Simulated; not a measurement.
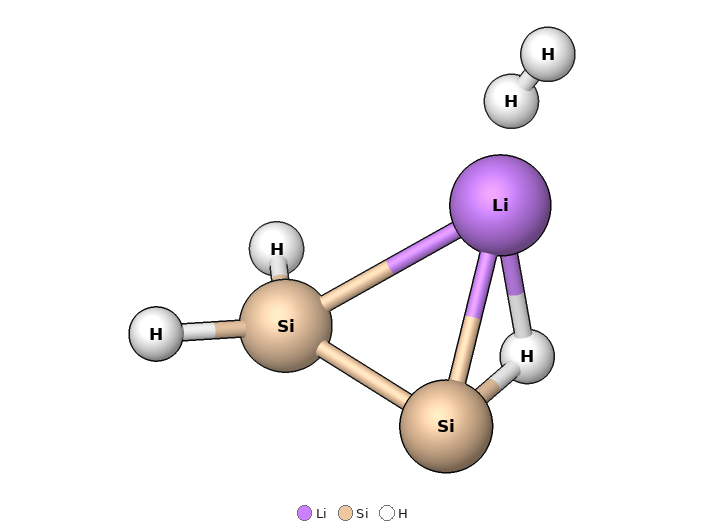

Computed geometry: PBE-D4/def2-SVP optimisation. No frequency run is at hand to confirm it as a minimum. Level of theory: RKS PBE-D4/def2-SVP.

Estimate the dispersion correction.

Answer. −15.5 kJ/mol.

Estimate the dipole moment.

Answer. 5.88 D.

The run behind this (8 atoms in its input) needed 36 s (wall time) on 2 threads of Intel Xeon 6975P-C. The host was shared, so the time is rough. The program was a development build.
